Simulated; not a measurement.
# Resistance against thickness: Cu(111) / Ni(111) / Cu(111)

Runs of a Cu(111) / Ni(111) / Cu(111), by PBE; each point is a run of its own. All parts share one lattice in the plane, so those that would have another are stretched or squeezed there. The atoms stand where they were built, without relaxation.

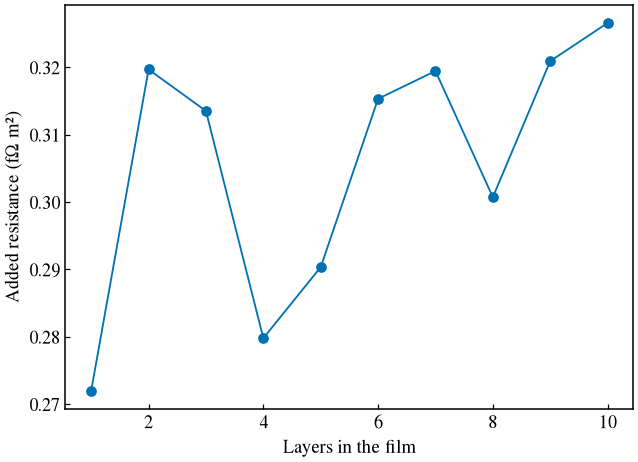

The resistance hardly depends on the thickness: it stays between 0.27 and 0.33 fΩ m². So it comes from the two interfaces rather than from the film itself. This is what the junction has beyond the resistance of the perfect lead, a small difference of large numbers. Magnetic moments change along the way: without their signs they add up to between 0.0 and 6.8 μB a cell. Part of the change may come from them.

Unless a measurement is named, the values are calculated.

Wall times in the study that this comes from, which may hold more runs than are used here (SCF and transmission, PBE, spin-polarised, cutoff 420 eV), all on 4 threads of Intel Xeon Platinum 8375C at 2.90GHz (Ice Lake), shared host:

| formula | atoms | k-mesh | wall time |
| --- | --- | --- | --- |
| Cu8Ni | 9 | 17×17×2 | 3.4 min |
| Cu5Ni | 12 | 17×17×1 | 2.2 min |
| Cu3Ni | 12 | 17×17×1 | 2.4 min |
| Cu2Ni | 12 | 17×17×1 | 2.3 min |
| Cu2Ni | 15 | 17×17×1 | 3.3 min |
| Cu3Ni2 | 15 | 17×17×1 | 3.1 min |
| Cu8Ni7 | 15 | 17×17×1 | 3.2 min |
| Cu5Ni4 | 18 | 17×17×1 | 4.8 min |
| CuNi | 18 | 17×17×1 | 4.5 min |
| Cu4Ni5 | 18 | 17×17×1 | 4.4 min |
